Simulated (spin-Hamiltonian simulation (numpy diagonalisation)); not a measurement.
# Zeeman diagram of an arsenic-centred radical

Levels of a spin Hamiltonian for an arsenic-centred radical with the field along x. Spin S = 1/2; g = 2.0195; A⊥(⁷⁵As) = 1797 MHz and A∥(⁷⁵As) = 2342 MHz.

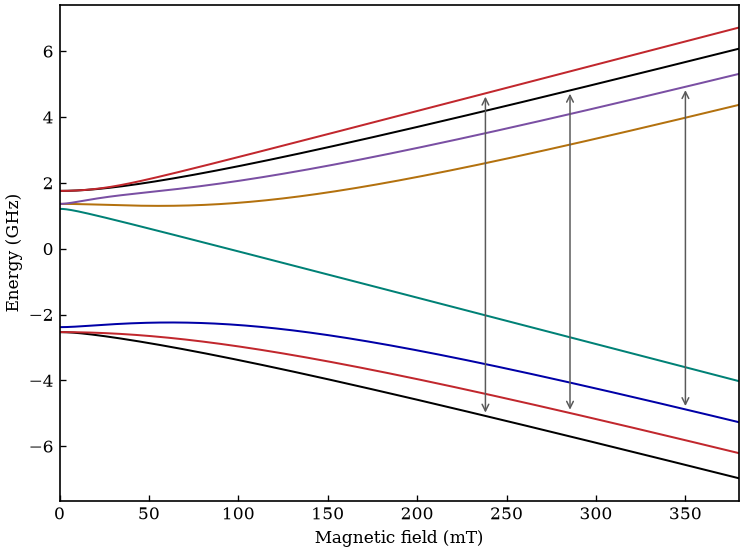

The diagram has 8 levels: 2S + 1 = 2 for the electron spin times 2I + 1 = 4 for the ⁷⁵As nucleus. At zero field they fall into five groups between 0 and 4290 MHz above the lowest. The splitting comes from the hyperfine coupling alone. Arrows mark the allowed transitions at 9.8 GHz: 238.2 mT, 285.5 mT and 350.0 mT. Towards strong fields the slopes approach ±g μ_B/2h = ±14.1 GHz/T.

Values given without a source come from calculations.
